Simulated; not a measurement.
```sh
dft run in.yaml --threads 8 --pin off --events-out ev --progress --plain --max-ram 19148MiB
```

```yaml
crystal:
  periodic: [false, false, false]
  atoms:
    - {symbol: Si, position_ang: [-0.444934, -0.584351, -0.848788]}
    - {symbol: C, position_ang: [0.809101, -1.639853, 0.050568]}
    - {symbol: H, position_ang: [-0.856581, -1.253702, -2.116205]}
    - {symbol: H, position_ang: [-1.678475, -0.457792, -0.013356]}
    - {symbol: C, position_ang: [0.229131, 1.120116, -1.220042]}
    - {symbol: H, position_ang: [-0.740269, 2.336518, 2.409721]}
    - {symbol: S, position_ang: [-0.388957, 1.123498, 2.862226]}
    - {symbol: H, position_ang: [1.112809, -1.160481, 0.984526]}
    - {symbol: H, position_ang: [1.703016, -1.783038, -0.561834]}
    - {symbol: H, position_ang: [0.401550, -2.625342, 0.286863]}
    - {symbol: H, position_ang: [-0.516354, 1.741612, -1.721251]}
    - {symbol: H, position_ang: [1.106174, 1.056235, -1.869050]}
    - {symbol: H, position_ang: [0.528410, 1.618686, -0.294754]}
    - {symbol: H, position_ang: [-1.264523, 0.507991, 2.051179]}
basis:
  gaussian: {orbitals: def2-SVP}
hamiltonian: {xc: pbe0, dispersion: d4}
```

Describe the molecule in this file.

Formula C2H10SSi. Judged by distances it falls into 2 fragments: C2H8Si, H2S. The point group is C1. Coordination: 1 Si tetrahedral; 2 C tetrahedral; 1 S bent.

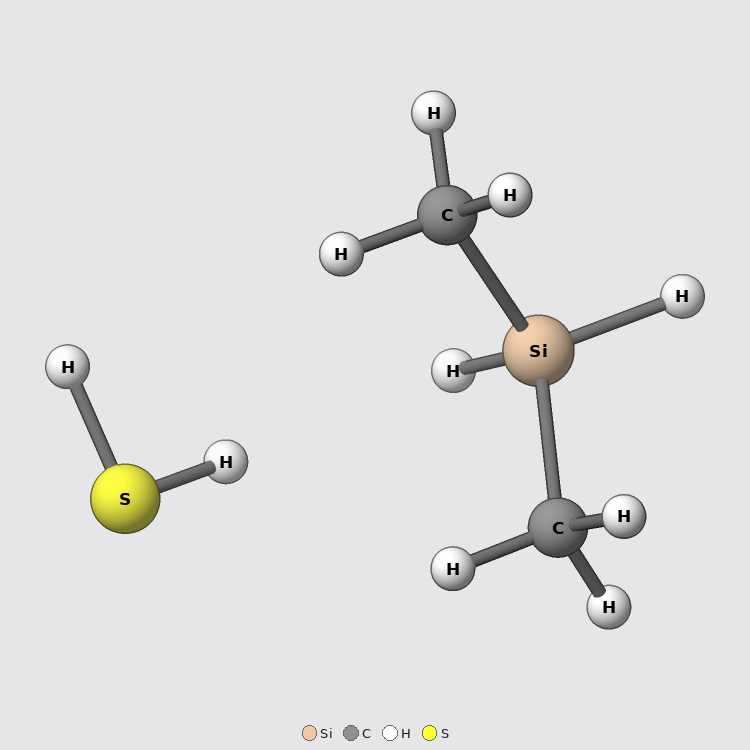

The PBE0-D4/def2-SVP run behind this (14 atoms in its input) took 0.55 s of wall time on 8 threads of Arm Neoverse V2. The host was shared, so the time is rough. The program was a development build.
